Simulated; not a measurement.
# Sc₂CO₂ MXene monolayer: how its atoms lie

Sc₂CO₂ MXene monolayer; a = 3.209 Å in the plane. The picture shows the structure after relaxing cell and atoms with PBE with D3(BJ) dispersion.

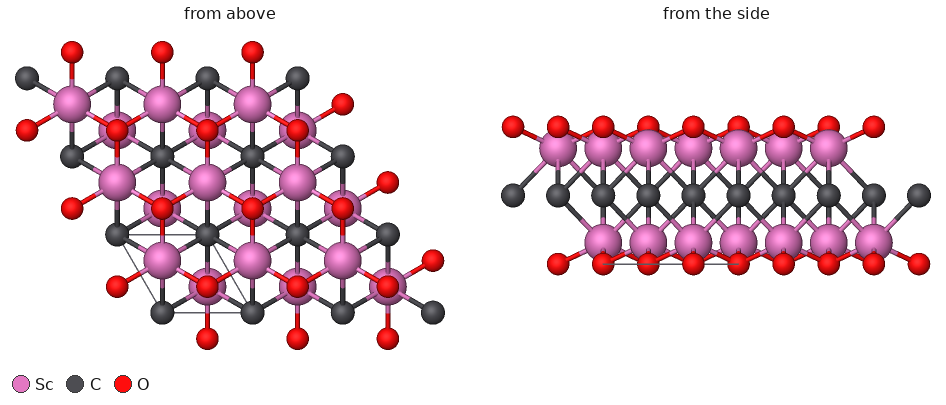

From bottom to top the planes hold O, Sc, C, Sc, O, and the layer measures 4.88 Å from the lowest to the highest nuclei. Each Sc has three O and three C neighbours, 2.00–2.50 Å away.

Run time: 25 s on 4 threads of Intel Xeon Platinum 8488C (Sapphire Rapids), shared host (cell relaxation, PBE-D3(BJ), Sc2CO2, 5 atoms, k-mesh 12×12×1, cutoff 420 eV).
